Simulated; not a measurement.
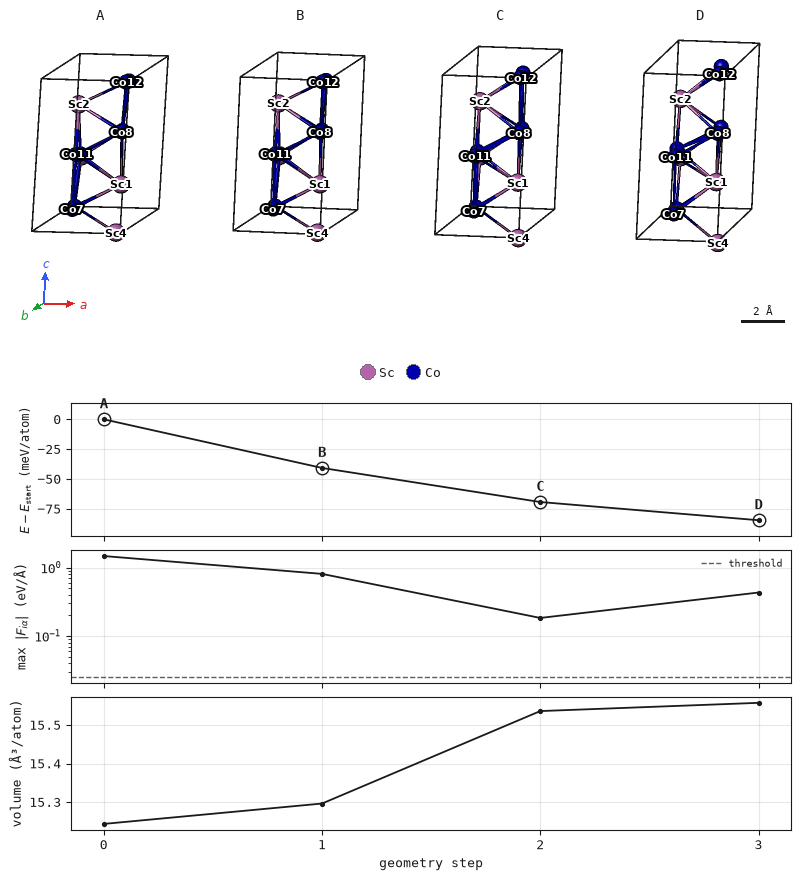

Frames of a relaxation of crystalline ScCo2 (a generated structure, set up in P1) (coarse preliminary run), marked on the history of the run. Style: ball-and-stick. Shown: the cell of the calculation, from a free direction.

Level of theory: DFT PBE, scalar-relativistic, plane waves, PAW. Set-up: plane-wave cutoff 420 eV; k-point mesh 6 × 6 × 4; occupations gaussian; smearing width 0.2 eV; collinear spin; cell and atoms relaxed; force threshold 0.025 eV/Å; at most 60 steps.

What happens along the run?

The run was cut off at its time limit before the relaxation converged, so the last structure is only a point on the way. Over 3 geometry steps the energy falls by 84.5 meV per atom. Largest force component: 1.5 eV/Å at the start, 0.43 eV/Å at the end. Pressure: 3.38 GPa at the start and −0.59 GPa at the end. The atom that moves furthest relative to the cell is a Co atom (0.37 Å roughly along [−1 0 1]). Largest moves by element: Co 0.37 Å, Sc 0.28 Å. Cell: a 4.140 → 3.807 Å (−8.0 %), b 6.660 → 6.851 Å (+2.9 %), c 7.179 → 7.808 Å (+8.8 %), α 102.9° → 107.4°, β 88.0° → 89.1°, γ 108.5° → 105.7°. Volume +2.1 %. Among the contacts that change: Co–Co 2.760 → 3.330 Å, Co–Co 2.526 → 3.042 Å, Co–Co 2.655 → 3.157 Å, Co–Co 2.805 → 2.381 Å. The space group stays P1 (No. 1). Cost: 9 min on 4 threads of Intel(R) Xeon(R) 6975P-C (Granite Rapids), on a shared host, peak memory 2.4 GiB. From step 0 to 1: a Sc atom moves most (0.07 Å), volume +0.3 %, energy −40.7 meV per atom. From step 1 to 2: a Co atom moves most (0.20 Å), volume +1.6 %, energy −28.5 meV per atom. From step 2 to 3: a Co atom moves most (0.15 Å), volume +0.1 %, energy −15.3 meV per atom.

```csv
step,"E − E(0), meV/atom","largest force component, eV/Å","pressure, GPa","volume, Å³/atom"
0,0.00,1.4715,3.38,15.243
1,-40.71,0.8070,1.95,15.296
2,-69.24,0.1832,-0.41,15.536
3,-84.50,0.4308,-0.59,15.557
```
